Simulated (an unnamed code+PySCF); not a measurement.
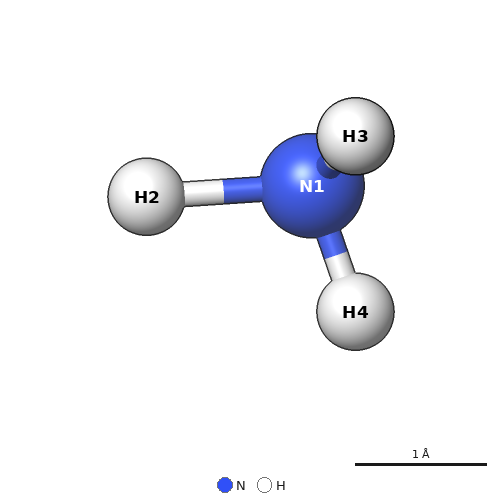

Charge 0, singlet. Geometry: a fixed input geometry, not necessarily a minimum. Basis: 6-31G. Computed at fixed atoms with the unnamed code. R, U and RO name restricted, unrestricted and restricted open-shell orbitals; core potentials come with def2 and Stuttgart sets past Kr, some runs use density fitting (about 1 meV), and each entry rests on the lowest determinant that the runs found.

```xyz
4
charge 0, multiplicity 1
N     0.0000    0.0000    0.1216
H     1.1698    0.0000   -0.3850
H    -0.4679    0.8105   -0.2837
H    -0.4679   -0.8105   -0.2837
```

Give total energies (hartree) and correlation energies for R-FCI (1 frozen); R-PBE0; U-CCSD(T) (1 frozen); U-MP2 (1 frozen); U-PBE0.

```tsv
method	energy (Eh)	correlation (mEh)
U-MP2 (1 frozen)	-56.2460	-124.2
U-CCSD(T) (1 frozen)	-56.2629	-141.1
R-FCI (1 frozen)	-56.2634	–
R-PBE0	-56.4256	–
U-PBE0	-56.4256	–
```
